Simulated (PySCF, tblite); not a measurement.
# C3H6O: bond homolysis, part 3 of 4

tblite 0.8.0 and PySCF 2.14.0. Atoms count from 0.

### Step 15. Harmonic vibrations (C3H5O radical, O[C@@H]1[CH]C1): PBE0-D3(BJ)/def2-SVP

The job: settings as JSON, then the geometry in Å.

```
{"job": {"xc": "PBE0", "basis": "def2-SVP", "d3": "d3bj", "grid": 2, "kind": "hessian"}, "charge": 0, "multiplicity": 2}
O      1.584761    -0.140626    -0.890446
C      0.680365    -0.247044     0.150806
C     -0.649299    -0.757632    -0.145123
C     -0.549671     0.660111     0.219874
H      2.220116     0.546226    -0.660664
H      1.117038    -0.509622     1.129047
H     -1.038363    -1.239254    -1.042990
H     -0.693450     1.402769    -0.575820
H     -0.867165     0.998894     1.215043
```

What it wrote:

```text
coarse grid: 7448 points
cycle   1  E = -191.9705550943  dE =  5.654e-01  |g| = 4.062e-01  |ddm| = 2.173e+00
cycle   2  E = -191.9319705091  dE =  3.858e-02  |g| = 5.345e-01  |ddm| = 9.463e-01
cycle   3  E = -192.0382746782  dE = -1.063e-01  |g| = 4.446e-02  |ddm| = 5.884e-01
cycle   4  E = -192.0391329300  dE = -8.583e-04  |g| = 2.161e-02  |ddm| = 7.033e-02
cycle   5  E = -192.0394286441  dE = -2.957e-04  |g| = 5.044e-03  |ddm| = 2.779e-02
cycle   6  E = -192.0394568262  dE = -2.818e-05  |g| = 1.970e-03  |ddm| = 1.040e-02
cycle   7  E = -192.0394609640  dE = -4.138e-06  |g| = 1.141e-03  |ddm| = 5.317e-03
final grid: 71696 points
cycle   8  E = -192.0731398048  dE = -1.571e-05  |g| = 5.169e-03  |ddm| = 1.469e-02
cycle   9  E = -192.0731321969  dE =  7.608e-06  |g| = 6.819e-03  |ddm| = 1.061e-02
cycle  10  E = -192.0731521745  dE = -1.998e-05  |g| = 4.946e-04  |ddm| = 6.012e-03
cycle  11  E = -192.0731522825  dE = -1.080e-07  |g| = 9.880e-05  |ddm| = 5.835e-04
cycle  12  E = -192.0731522899  dE = -7.480e-09  |g| = 3.513e-05  |ddm| = 1.648e-04
cycle  13  E = -192.0731522912  dE = -1.289e-09  |g| = 2.308e-05  |ddm| = 8.408e-05
cycle  14  E = -192.0731522916  dE = -3.994e-10  |g| = 5.396e-06  |ddm| = 3.918e-05
cycle  15  E = -192.0731522917  dE = -2.990e-11  |g| = 7.507e-07  |ddm| = 1.348e-05
converged SCF energy = -192.0731522917

mode    cm-1
  1     295.8
  2     371.3
  3     411.0
  4     588.0
  5     803.5
  6     882.2
  7     929.0
  8     950.8
  9    1009.8
 10    1082.3
 11    1088.3
 12    1201.8
 13    1260.8
 14    1276.3
 15    1395.3
 16    1489.6
 17    3079.6
 18    3100.4
 19    3192.4
 20    3256.8
 21    3867.7
ZPE 188.608  H(298)-E 202.726  G(298)-E 118.144 kJ/mol  S 283.69 J/(mol K)
```

Run time: 1.9 min. Hardware: 1 thread of Arm Neoverse V2, shared host; peak memory 1.4 GiB.

Zero-point energy 188.61 kJ/mol (xTB gave 182.09).

### Step 16. Single point (C₃H₅O radical, O[C@@H]1[CH]C1): M06-2X/def2-TZVP

Geometry: PBE0-D3(BJ)/def2-SVP.

The job, as its differences from that of step 15:

```diff
@@ -1,2 +1,2 @@
-{"job": {"xc": "PBE0", "basis": "def2-SVP", "d3": "d3bj", "grid": 2, "kind": "hessian"}, "charge": 0, "multiplicity": 2}
+{"job": {"kind": "sp", "xc": "M06-2X", "basis": "def2-TZVP", "grid": 3}, "charge": 0, "multiplicity": 2}
 O      1.584761    -0.140626    -0.890446
```

What it wrote:

```text
coarse grid: 33080 points
cycle   1  E = -192.3560536810  dE =  7.439e-01  |g| = 3.818e-01  |ddm| = 1.551e+00
cycle   2  E = -192.3559886252  dE =  6.506e-05  |g| = 4.296e-01  |ddm| = 7.601e-01
cycle   3  E = -192.4175855635  dE = -6.160e-02  |g| = 4.062e-02  |ddm| = 4.547e-01
cycle   4  E = -192.4187660632  dE = -1.180e-03  |g| = 1.995e-02  |ddm| = 6.771e-02
cycle   5  E = -192.4191533250  dE = -3.873e-04  |g| = 8.754e-03  |ddm| = 2.984e-02
cycle   6  E = -192.4192805702  dE = -1.272e-04  |g| = 3.333e-03  |ddm| = 2.138e-02
cycle   7  E = -192.4193066136  dE = -2.604e-05  |g| = 1.250e-03  |ddm| = 1.278e-02
cycle   8  E = -192.4193085278  dE = -1.914e-06  |g| = 4.924e-04  |ddm| = 2.837e-03
final grid: 105480 points
cycle   9  E = -192.4200111235  dE = -5.612e-06  |g| = 9.196e-04  |ddm| = 9.811e-03
cycle  10  E = -192.4200112947  dE = -1.712e-07  |g| = 7.926e-04  |ddm| = 1.818e-03
cycle  11  E = -192.4200115900  dE = -2.953e-07  |g| = 1.026e-04  |ddm| = 6.440e-04
cycle  12  E = -192.4200116026  dE = -1.255e-08  |g| = 4.277e-05  |ddm| = 2.756e-04
cycle  13  E = -192.4200116044  dE = -1.819e-09  |g| = 2.047e-05  |ddm| = 6.622e-05
converged SCF energy = -192.4200116044
```

Run time: 19 s. Hardware: 1 thread of Arm Neoverse V2, shared host.

### Step 17. Relaxing the molecule with GFN2-xTB

This step treats C₃H₅ radical, labelled `[CH]1CC1` (the label fixes atoms and charge, not where charge and spin sit).

The job: settings as JSON, then the geometry in Å.

```
{"job": {"kind": "relax", "xc": "GFN2-xTB", "basis": "xTB"}, "charge": 0, "multiplicity": 2}
C      0.451500    -0.392000     0.294000
C     -0.987700    -0.360900    -0.191100
C     -0.237500     0.921400     0.085700
H      0.610300    -0.678200     1.320000
H     -1.766600    -0.686000     0.534400
H     -1.147700    -0.657400    -1.219300
H      0.053300     1.506400    -0.808100
H     -0.518000     1.541100     0.957200
```

What it wrote:

```text
step      E/eV     max force
  0    -240.31165    2.601
  1    -240.42614    1.167
  2    -240.47060    0.532
  3    -240.48108    0.497
  4    -240.49938    0.291
  5    -240.50527    0.251
  6    -240.51102    0.224
  7    -240.51637    0.292
  8    -240.52147    0.247
  9    -240.52495    0.169
 10    -240.52687    0.138
 11    -240.52782    0.099
 12    -240.52844    0.070
 13    -240.52889    0.055
 14    -240.52921    0.052
 15    -240.52940    0.040
 16    -240.52953    0.038
 17    -240.52967    0.036
 18    -240.52983    0.035
 19    -240.52997    0.035
 20    -240.53005    0.023
 21    -240.53007    0.009
```

Hardware: 1 thread of Arm Neoverse V2, shared host.

Relaxation path:

```csv
step,energy from step 0 (eV),largest force (eV/Å)
0,0.0000,2.6007
1,-0.1145,1.1673
2,-0.1590,0.5318
3,-0.1694,0.4973
4,-0.1877,0.2911
5,-0.1936,0.2506
6,-0.1994,0.2241
7,-0.2047,0.2924
8,-0.2098,0.2468
9,-0.2133,0.1693
10,-0.2152,0.1382
11,-0.2162,0.0992
12,-0.2168,0.0705
13,-0.2172,0.0550
14,-0.2176,0.0523
15,-0.2178,0.0402
16,-0.2179,0.0377
17,-0.2180,0.0365
18,-0.2182,0.0345
19,-0.2183,0.0352
20,-0.2184,0.0230
21,-0.2184,0.0092
```

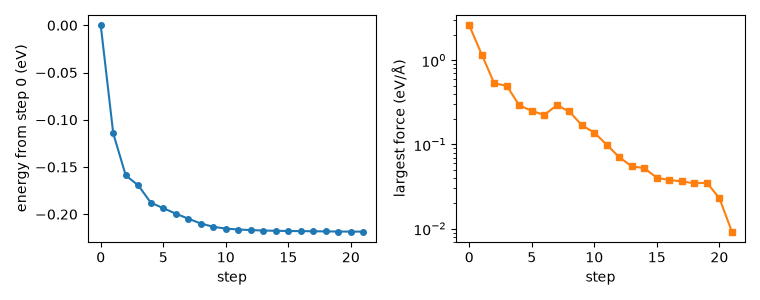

Energy and largest force along the relaxation.

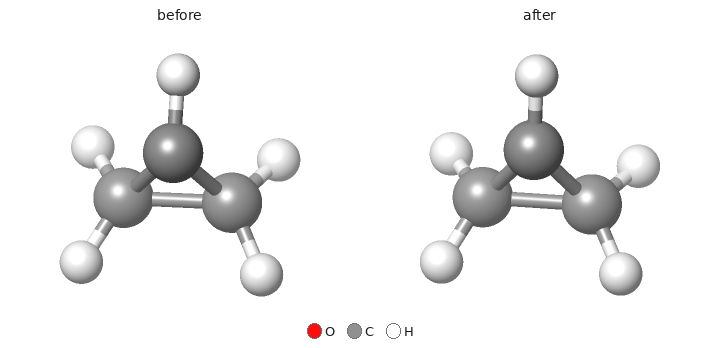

Before and after, at one scale.

Close pairs (by a distance rule), those that changed most:

```csv
bond,before (Å),after (Å),change (Å)
C0–C1,1.519,1.461,-0.059
C0–C2,1.498,1.461,-0.037
C1–H4,1.113,1.085,-0.028
C2–H6,1.107,1.082,-0.025
C2–H7,1.106,1.085,-0.020
C0–H3,1.077,1.068,-0.009
C1–C2,1.511,1.518,+0.007
C1–H5,1.082,1.082,-0.000
```

The end geometry stands in the next job.

### Step 18. Infrared spectrum with GFN2-xTB

The job: settings as JSON, then the geometry in Å.

```
{"job": {"kind": "ir", "xc": "GFN2-xTB", "basis": "xTB"}, "charge": 0, "multiplicity": 2}
C      0.366249    -0.356952     0.380126
C     -0.988561    -0.370860    -0.165275
C     -0.252705     0.933057     0.086564
H      0.774188    -0.761369     1.281001
H     -1.819886    -0.658159     0.470511
H     -1.135807    -0.658098    -1.197998
H      0.072388     1.486425    -0.784772
H     -0.558105     1.580298     0.902566
```

What it wrote:

```text
mode    cm-1     km/mol
  1     576.8     27.91
  2     777.1      2.08
  3     789.7      2.76
  4     936.2      0.14
  5     978.4      8.82
  6    1032.9     12.31
  7    1035.9      3.08
  8    1063.9      7.60
  9    1072.1      4.73
 10    1119.7      1.28
 11    1352.6      1.49
 12    1425.3      0.43
 13    1470.0      1.00
 14    2998.0     21.21
 15    3006.3     42.97
 16    3045.0     24.62
 17    3049.1     31.20
 18    3158.2     41.42
ZPE 172.783  H(298)-E 184.255  G(298)-E 107.623 kJ/mol  S 257.02 J/(mol K)
```

Hardware: 1 thread of Arm Neoverse V2, shared host.

The strongest bands and the atoms that carry them (share of the mass-weighted mode):

```csv
cm⁻¹,km/mol,atoms
577,27.9,H3 71 %
978,8.8,"H3 44 %, C2 16 %, C1 16 %"
1033,12.3,"H4 23 %, H7 23 %, C0 20 %"
2998,21.2,"H7 48 %, H4 39 %"
3006,43.0,"H4 51 %, H7 42 %"
3045,24.6,"H6 66 %, H5 22 %"
3049,31.2,"H5 68 %, H6 24 %"
3158,41.4,H3 92 %
```

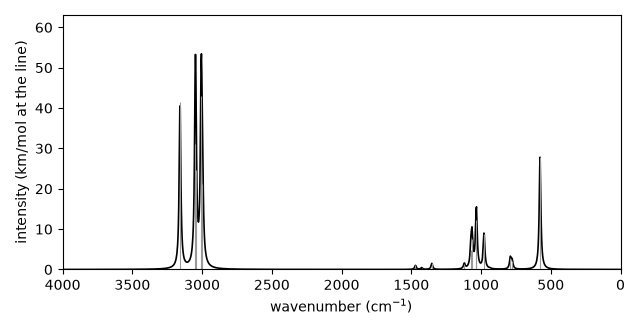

The infrared spectrum from these modes, unscaled. Lines are broadened to a width of 14 cm⁻¹ (Lorentzian).

### Step 19. Geometry optimisation at PBE0-D3(BJ)/def2-SVP

This step treats C3H5 radical, labelled `[CH]1CC1` (the label fixes atoms and charge, not where charge and spin sit).

The job, as its differences from that of step 18:

```diff
@@ -1,2 +1,2 @@
-{"job": {"kind": "ir", "xc": "GFN2-xTB", "basis": "xTB"}, "charge": 0, "multiplicity": 2}
+{"job": {"xc": "PBE0", "basis": "def2-SVP", "d3": "d3bj", "grid": 1, "kind": "geom"}, "charge": 0, "multiplicity": 2}
 C      0.366249    -0.356952     0.380126
```

What it wrote:

```text
step   0  E = -116.98997600  max force = 0.013536
step   1  E = -116.99089265  max force = 0.002435
step   2  E = -116.99091352  max force = 0.000195
step   3  E = -116.99091567  max force = 0.000153
optimisation converged
```

Wall time 5.6 s (1 thread of Arm Neoverse V2, shared host).

Relaxation path:

```csv
step,energy from step 0 (eV),largest force component (eV/Å)
0,0.0000,0.6960
1,-0.0249,0.1252
2,-0.0255,0.0100
3,-0.0256,0.0079
```

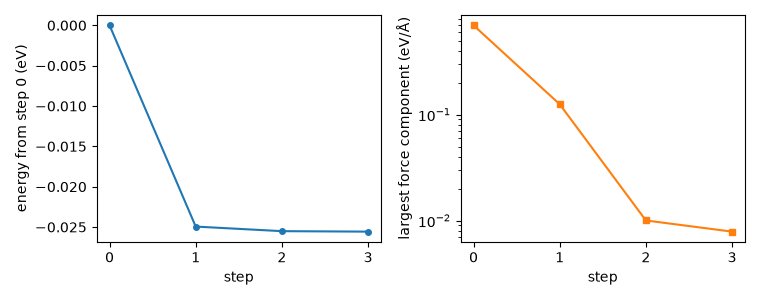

Energy and force, step by step.

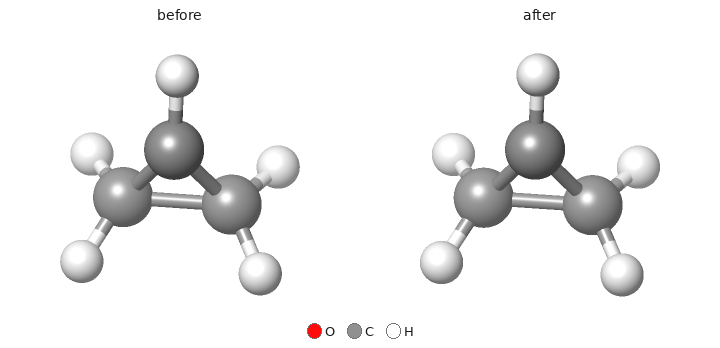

The geometry before (left) and after (right).

Close pairs (by a distance rule), those that changed most:

```csv
bond,before (Å),after (Å),change (Å)
C0–H3,1.068,1.090,+0.022
C1–H5,1.082,1.097,+0.015
C2–H6,1.082,1.097,+0.015
C1–H4,1.085,1.097,+0.012
C2–H7,1.085,1.097,+0.012
C1–C2,1.518,1.523,+0.005
C0–C1,1.461,1.463,+0.002
C0–C2,1.461,1.463,+0.002
```

The final coordinates are the input of the step that follows.

```csv
at the end point,value
point group (found at 0.08 Å tolerance),Cs
"rotational constants (GHz, main isotopes)","23.708, 20.871, 13.257"
dipole moment (D),0.57
⟨S²⟩,0.754
```

### Step 20. Harmonic vibrations (C3H5 radical): PBE0-D3(BJ)/def2-SVP

The job: settings as JSON, then the geometry in Å.

```
{"job": {"xc": "PBE0", "basis": "def2-SVP", "d3": "d3bj", "grid": 2, "kind": "hessian"}, "charge": 0, "multiplicity": 2}
C      0.361023    -0.355792     0.388479
C     -0.991149    -0.371973    -0.169570
C     -0.253863     0.936355     0.084599
H      0.800072    -0.778553     1.292389
H     -1.835457    -0.641767     0.477477
H     -1.131765    -0.673258    -1.215463
H      0.090853     1.496549    -0.793920
H     -0.582547     1.581227     0.909488
```

What it wrote:

```text
coarse grid: 6360 points
cycle   1  E = -116.9539647074  dE =  2.806e-01  |g| = 1.646e-01  |ddm| = 1.966e+00
cycle   2  E = -116.9577724942  dE = -3.808e-03  |g| = 1.666e-01  |ddm| = 3.336e-01
cycle   3  E = -116.9727958574  dE = -1.502e-02  |g| = 1.666e-02  |ddm| = 1.666e-01
cycle   4  E = -116.9730351056  dE = -2.392e-04  |g| = 6.441e-03  |ddm| = 3.410e-02
cycle   5  E = -116.9730648613  dE = -2.976e-05  |g| = 3.526e-03  |ddm| = 1.011e-02
cycle   6  E = -116.9730734410  dE = -8.580e-06  |g| = 9.632e-04  |ddm| = 5.215e-03
final grid: 60488 points
cycle   7  E = -116.9909225744  dE = -1.210e-05  |g| = 3.732e-03  |ddm| = 1.061e-02
cycle   8  E = -116.9909211699  dE =  1.404e-06  |g| = 4.155e-03  |ddm| = 7.454e-03
cycle   9  E = -116.9909304694  dE = -9.299e-06  |g| = 1.246e-04  |ddm| = 3.876e-03
cycle  10  E = -116.9909304873  dE = -1.791e-08  |g| = 7.839e-05  |ddm| = 2.835e-04
cycle  11  E = -116.9909304925  dE = -5.264e-09  |g| = 4.056e-05  |ddm| = 1.588e-04
cycle  12  E = -116.9909304939  dE = -1.317e-09  |g| = 6.799e-06  |ddm| = 7.072e-05
cycle  13  E = -116.9909304939  dE = -4.047e-11  |g| = 1.626e-06  |ddm| = 1.683e-05
converged SCF energy = -116.9909304939

mode    cm-1
  1     549.6
  2     764.1
  3     764.6
  4     887.8
  5     946.1
  6    1025.8
  7    1060.2
  8    1085.1
  9    1099.4
 10    1151.9
 11    1291.9
 12    1419.7
 13    1473.4
 14    3108.5
 15    3109.4
 16    3188.8
 17    3197.9
 18    3257.4
ZPE 175.741  H(298)-E 187.307  G(298)-E 110.503 kJ/mol  S 257.60 J/(mol K)
```

Wall time 56 s (1 thread of Arm Neoverse V2, shared host); peak memory 1.1 GiB.

Zero-point energy 175.74 kJ/mol (xTB gave 172.78).

### Step 21. Single point (C3H5 radical): M06-2X/def2-TZVP

Geometry: PBE0-D3(BJ)/def2-SVP.

The job, as its differences from that of step 20:

```diff
@@ -1,2 +1,2 @@
-{"job": {"xc": "PBE0", "basis": "def2-SVP", "d3": "d3bj", "grid": 2, "kind": "hessian"}, "charge": 0, "multiplicity": 2}
+{"job": {"kind": "sp", "xc": "M06-2X", "basis": "def2-TZVP", "grid": 3}, "charge": 0, "multiplicity": 2}
 C      0.361023    -0.355792     0.388479
```

What it wrote:

```text
coarse grid: 27904 points
cycle   1  E = -117.1780013807  dE =  4.466e-01  |g| = 1.500e-01  |ddm| = 1.366e+00
cycle   2  E = -117.1903641997  dE = -1.236e-02  |g| = 9.377e-02  |ddm| = 2.271e-01
cycle   3  E = -117.1950001867  dE = -4.636e-03  |g| = 3.221e-02  |ddm| = 9.517e-02
cycle   4  E = -117.1958244011  dE = -8.242e-04  |g| = 7.276e-03  |ddm| = 4.511e-02
cycle   5  E = -117.1959225308  dE = -9.813e-05  |g| = 3.855e-03  |ddm| = 1.609e-02
cycle   6  E = -117.1959386409  dE = -1.611e-05  |g| = 1.474e-03  |ddm| = 8.628e-03
cycle   7  E = -117.1959407719  dE = -2.131e-06  |g| = 3.776e-04  |ddm| = 2.420e-03
final grid: 91400 points
cycle   8  E = -117.1965208837  dE = -4.529e-06  |g| = 6.517e-04  |ddm| = 8.332e-03
cycle   9  E = -117.1965210171  dE = -1.334e-07  |g| = 4.836e-04  |ddm| = 1.324e-03
cycle  10  E = -117.1965211304  dE = -1.133e-07  |g| = 9.461e-05  |ddm| = 3.930e-04
cycle  11  E = -117.1965211377  dE = -7.324e-09  |g| = 2.113e-05  |ddm| = 1.978e-04
converged SCF energy = -117.1965211377
```

It took 10 s on 1 thread of Arm Neoverse V2, shared host.

### Step 22. Optimising the geometry with GFN2-xTB

This step treats C₃H₅O radical, labelled `[O]C1CC1` (the label fixes atoms and charge, not where charge and spin sit).

The job: settings as JSON, then the geometry in Å.

```
{"job": {"kind": "relax", "xc": "GFN2-xTB", "basis": "xTB"}, "charge": 0, "multiplicity": 2}
O      1.396800    -0.827100    -0.619400
C      0.424600    -0.377200     0.276300
C     -0.959500    -0.377200    -0.164900
C     -0.257400     0.943600     0.061900
H      0.609500    -0.696700     1.351900
H     -1.774400    -0.683900     0.514300
H     -1.136200    -0.649800    -1.221600
H      0.064400     1.509600    -0.792100
H     -0.520400     1.525200     0.951000
```

What it wrote:

```text
step      E/eV     max force
  0    -351.36348    5.991
  1    -351.90351    1.536
  2    -351.94974    0.806
  3    -351.96609    0.329
  4    -351.97296    0.203
  5    -351.97521    0.153
  6    -351.97777    0.133
  7    -351.97946    0.130
  8    -351.98061    0.120
  9    -351.98165    0.108
 10    -351.98272    0.086
 11    -351.98343    0.065
 12    -351.98370    0.032
 13    -351.98381    0.031
 14    -351.98391    0.030
 15    -351.98399    0.025
 16    -351.98403    0.019
 17    -351.98407    0.019
 18    -351.98410    0.020
 19    -351.98412    0.014
 20    -351.98413    0.008
```

Hardware: 1 thread of Arm Neoverse V2, shared host.

Relaxation path:

```csv
step,energy from step 0 (eV),largest force (eV/Å)
0,0.0000,5.9910
1,-0.5400,1.5356
2,-0.5863,0.8058
3,-0.6026,0.3293
4,-0.6095,0.2035
5,-0.6117,0.1527
6,-0.6143,0.1330
7,-0.6160,0.1304
8,-0.6171,0.1203
9,-0.6182,0.1084
10,-0.6192,0.0856
11,-0.6200,0.0645
12,-0.6202,0.0318
13,-0.6203,0.0310
14,-0.6204,0.0304
15,-0.6205,0.0250
16,-0.6206,0.0192
17,-0.6206,0.0192
18,-0.6206,0.0202
19,-0.6206,0.0140
20,-0.6207,0.0079
```

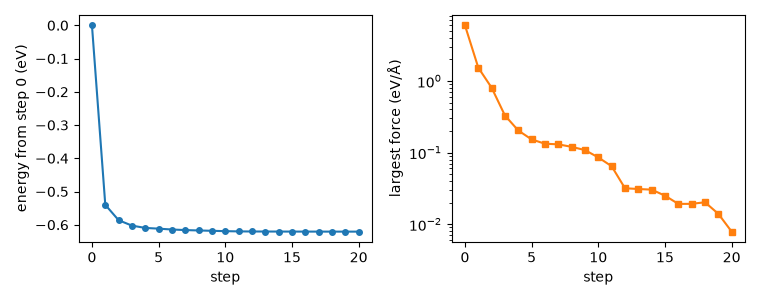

Energy and largest force along the relaxation.

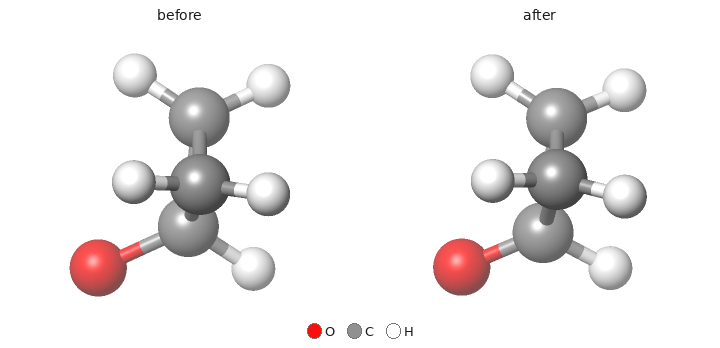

The geometry before (left) and after (right).

Close pairs (by a distance rule), those that changed most:

```csv
bond,before (Å),after (Å),change (Å)
O0–C1,1.396,1.253,-0.143
C1–C2,1.453,1.591,+0.138
C1–C3,1.502,1.591,+0.089
C2–C3,1.513,1.457,-0.056
C1–H4,1.137,1.098,-0.039
C2–H6,1.106,1.079,-0.027
C2–H5,1.104,1.079,-0.025
C3–H8,1.094,1.079,-0.016
```

The end geometry stands in the next job.

(Continued in part 4 of 4.)
